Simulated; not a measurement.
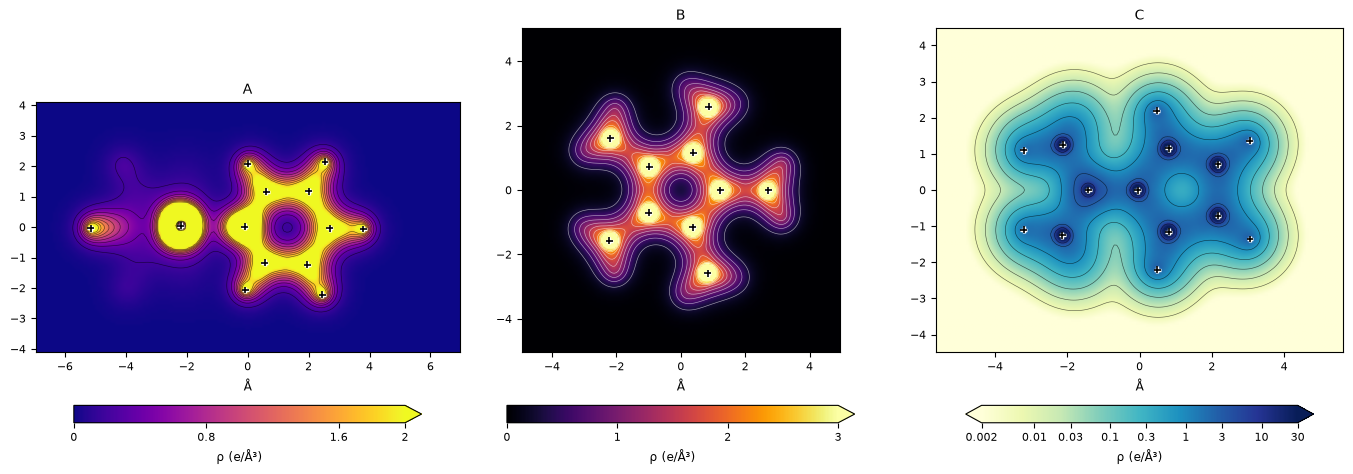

The electron density of 3 systems, each on a plane through atoms (crosses mark nuclei in the plane).

All numbers below come from RKS PBE0-D4/def2-TZVP.

System 1: C₁₁H₁₁Cl₂NRu, the plane of atoms C20, C19 and H24. Geometry: PBE-D4/def2-SVP; core potentials replace the inner electrons of Ru.

| atom | x (Å) | y (Å) | z (Å) |
| --- | --- | --- | --- |
| Ru | 0.6878 | 0.9384 | 0.3327 |
| C | -0.2910 | -0.0816 | 1.9622 |
| C | 1.1150 | -0.3548 | 2.0643 |
| C | 2.0249 | 0.7454 | 2.0271 |
| C | 1.5547 | 2.0997 | 1.9763 |
| C | 0.1466 | 2.3379 | 1.8979 |
| C | -0.7941 | 1.2596 | 1.9319 |
| H | -0.9961 | -0.9219 | 1.8543 |
| H | 1.4888 | -1.3888 | 2.0504 |
| H | 3.1033 | 0.5476 | 1.9368 |
| H | 2.2649 | 2.9299 | 1.8638 |
| H | -0.2149 | 3.3594 | 1.7082 |
| H | -1.8700 | 1.4536 | 1.8158 |
| Cl | 2.6098 | 0.5932 | -1.0356 |
| Cl | -0.0318 | 2.6100 | -1.2070 |
| N | -0.2451 | -0.4072 | -0.9892 |
| C | -1.4834 | -0.1484 | -1.4687 |
| C | -2.1678 | -1.0651 | -2.2740 |
| C | -1.5517 | -2.2808 | -2.6022 |
| C | -0.2600 | -2.5302 | -2.1181 |
| C | 0.3664 | -1.5684 | -1.3183 |
| H | -1.8892 | 0.8431 | -1.2177 |
| H | -3.1720 | -0.8122 | -2.6433 |
| H | -2.0675 | -3.0198 | -3.2342 |
| H | 0.2749 | -3.4594 | -2.3618 |
| H | 1.3975 | -1.6795 | -0.9512 |

System 2: C₇H₁₀Cl₃HfN, the plane of atoms C7, C8 and C9. Geometry: PBE-D4/def2-SVP; core potentials replace the inner electrons of Hf; not at a stationary point (largest force 0.6 eV/Å).

```xyz
22

Hf   -0.9316   -0.9240   -1.6075
C     0.0909   -0.1150    0.6081
N     0.7735    1.0746    0.6723
C     2.1625    1.1152    0.2485
C     0.0260    2.3134    0.7983
C     0.6399   -1.4014    0.2612
C    -0.4106   -2.3749    0.3325
C    -1.6177   -1.7005    0.6435
C    -1.3291   -0.3012    0.7679
H     2.5978    2.0937    0.5253
H     2.2839    0.9689   -0.8502
H     2.7496    0.3277    0.7662
H     0.7265    3.1394    1.0247
H    -0.5435    2.5719   -0.1250
H    -0.6964    2.2468    1.6384
H     1.6890   -1.6138    0.0318
H    -0.2993   -3.4493    0.1409
H    -2.6105   -2.1579    0.7356
H    -2.0606    0.4804    0.9964
Cl    1.0624   -0.6938   -2.8966
Cl   -2.1348    1.0792   -2.0864
Cl   -2.1677   -2.6794   -2.6259
```

System 3: C₁₀H₁₅Br₃Zr (ZrCp*Br3), the plane of atoms C3, C10 and C8. Geometry: PBE-D4/def2-SVP; core potentials replace the inner electrons of Zr.

```xyz
29

Zr    0.0003   -0.0096   -1.8724
C    -1.5249   -2.2392    0.4999
C    -0.6875   -1.0087    0.3243
C     0.7495   -0.9634    0.3129
C     1.6624   -2.1531    0.3614
C     1.1518    0.4171    0.3160
C     2.5543    0.9316    0.4457
C    -0.0370    1.2256    0.3112
C    -0.0742    2.7200    0.4301
C    -1.1733    0.3443    0.3069
C    -2.6152    0.7561    0.3537
H    -1.6726   -2.4413    1.5833
H    -1.0499   -3.1329    0.0532
H    -2.5251   -2.1319    0.0390
H     2.6528   -1.9276   -0.0772
H     1.2410   -3.0177   -0.1879
H     1.8250   -2.4791    1.4117
H     2.6904    1.9026   -0.0683
H     2.8054    1.0860    1.5177
H     3.2941    0.2265    0.0231
H     0.7816    3.1995   -0.0831
H    -0.0277    3.0186    1.5000
H    -0.9997    3.1460   -0.0001
H    -2.7701    1.7571   -0.0912
H    -2.9768    0.7938    1.4042
H    -3.2649    0.0429   -0.1904
Br    2.3220   -0.1613   -2.8704
Br   -1.0631    2.0548   -2.8814
Br   -1.2684   -1.9570   -2.8721
```

Which map belongs to which system?

Panel A is system 1, C₁₁H₁₁Cl₂NRu: the plane holds Ru, H, N and C. C–N (1.35 Å): ρ is about 2.4 e/Å³ halfway. Panel B is system 3, C₁₀H₁₅Br₃Zr: the plane holds C. C–C (1.44 Å): ρ is about 2 e/Å³ halfway. Panel C is system 2, C₇H₁₀Cl₃HfN: the plane holds C, N and H. C–N (1.37 Å): ρ is about 2.3 e/Å³ halfway.

Time and hardware: 3 timed runs behind this (PBE0-D4/def2-TZVP single point; inputs of 22 to 29 atoms) took 6 to 10 s of wall time each, on one NVIDIA H100 GPU, with 2 threads of AMD EPYC 7R13. Launch command: `dft run in.yaml --threads 2 --pin off --events-out ev --progress --plain --max-ram 32768MiB --backend cuda --devices 0, --max-vram 18GiB`. The hosts and some GPUs were shared with other jobs. The program was a development build.
